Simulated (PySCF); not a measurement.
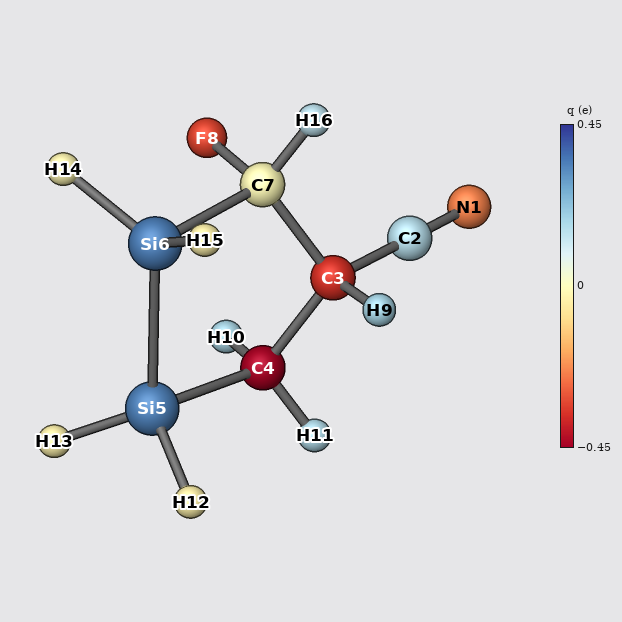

Atoms are coloured by their Mulliken charges. The geometry was computed by an optimisation with GFN2-xTB. No frequency run is at hand to confirm it as a minimum. Properties computed with PBE0/pcSseg-1, gas phase (PySCF 2.14.0).

Which atom carries the highest charge (most positive or least negative)?

Si5, Si6 (0.34 e).

And the lowest?

C4 (−0.44 e).

Give the Mulliken charges atom by atom.

```csv
atom,value (e)
N1,−0.24
C2,0.16
C3,−0.35
C4,−0.44
Si5,0.34
Si6,0.34
C7,−0.01
F8,−0.33
H9,0.18
H10,0.17
H11,0.17
H12,−0.04
H13,−0.03
H14,−0.02
H15,−0.04
H16,0.15
```

Mulliken values depend strongly on the basis set and can even reverse the polarity of a bond. The geometry is semi-empirical. Around Si such bond lengths and angles can be off by a tenth of an ångström or more and by several degrees, and values that hang on the shape move with them.

The PBE0/pcSseg-1 NMR shielding run behind this (16 atoms in its input) took 47 s on one thread of Intel Xeon Platinum 8488C, with a peak memory of 0.85 GiB. The host was shared with other jobs.
